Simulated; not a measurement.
# Into the barrier: Zr/AlN/TaN

The density of states of Zr/AlN/TaN, layer by layer along the current (PBE). Dotted lines bound the barrier, the dashed one is the Fermi level; the scale's end colour stands for higher values too. The parts are Zr hcp (0001), AlN wurtzite (0001) and TaN rock salt (111). To fit on one net, parts of the stack are strained in the plane by up to 3.1 %. Spin–orbit coupling is left out. The stack stands between vacuum, so its outermost layers are free surfaces.

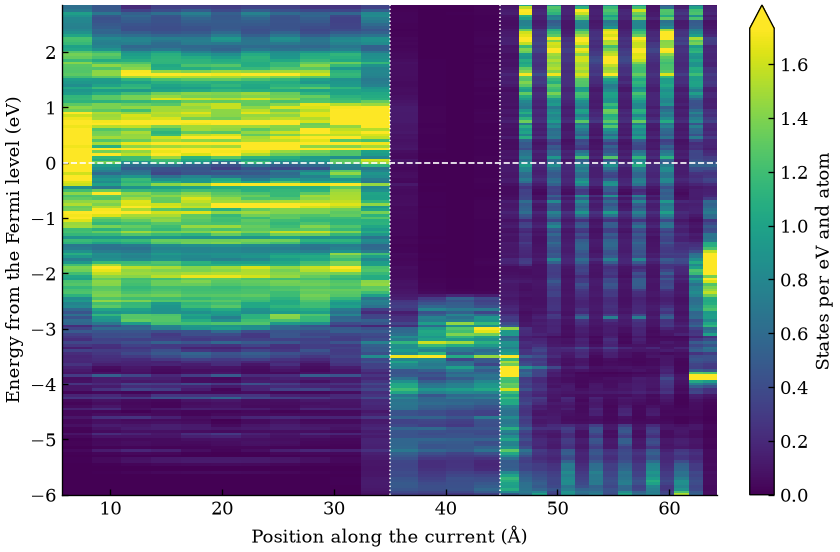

Within 0.15 eV of the Fermi level the layers inside the left electrode have 0.74 to 1.1 states per eV and atom and those inside the right one 0.44 to 0.90 (Ta) and about 0.16 (N); the barrier's first layer has 0.061 (Al/N), its last one 0.017 (Al/N), and those between them 0.0024 to 0.0069. Only some of the empty bands were computed, so the map stops below the last of them and may lack states near its top.

Cost of the run (SCF, transmission and DOS, PBE, Zr11Ta7Al4N12, 34 atoms, k-mesh 12×12×1, cutoff 420 eV): 4.7 min of wall time on 4 threads of Arm Neoverse V1, shared host.
